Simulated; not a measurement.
# Where the states of amorphous C:H with 35 at. % H lie

Amorphous C:H with 35 at. % H. The cell has 108 atoms. It was melted and quenched with a machine-learned potential, then relaxed with the functional used here. Calculated with the PBE functional (a plane-wave cutoff of 420 eV and the Γ point alone). The curves show what each element contributes.

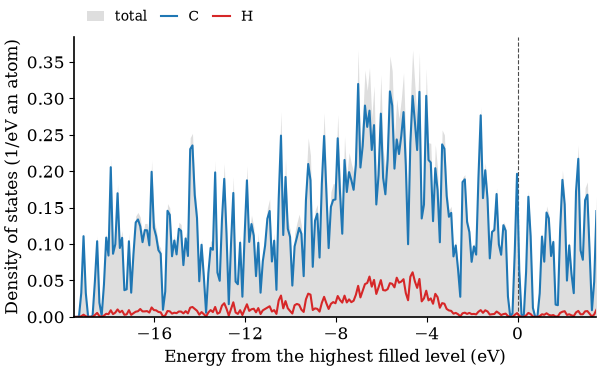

Filled and empty levels are 0.5 eV apart. Only the Γ point was run; other k-points may narrow this a little. The uppermost 1.5 eV of filled states are almost all C p. In the first eV above the gap, C p has the largest share (about 90 %). Above the gap the curves fall short of the total, since atomic orbitals describe the empty states only in part. PBE as a rule gives too small a gap. This cell is one sample of the disorder; single levels at the edges of the gap, and with them its width, differ from sample to sample.

Run time: 14 s on 4 threads of Arm Neoverse V1, shared host (SCF and DOS, PBE+D3(BJ), H19C35, 108 atoms, k-mesh 1×1×1, cutoff 420 eV).
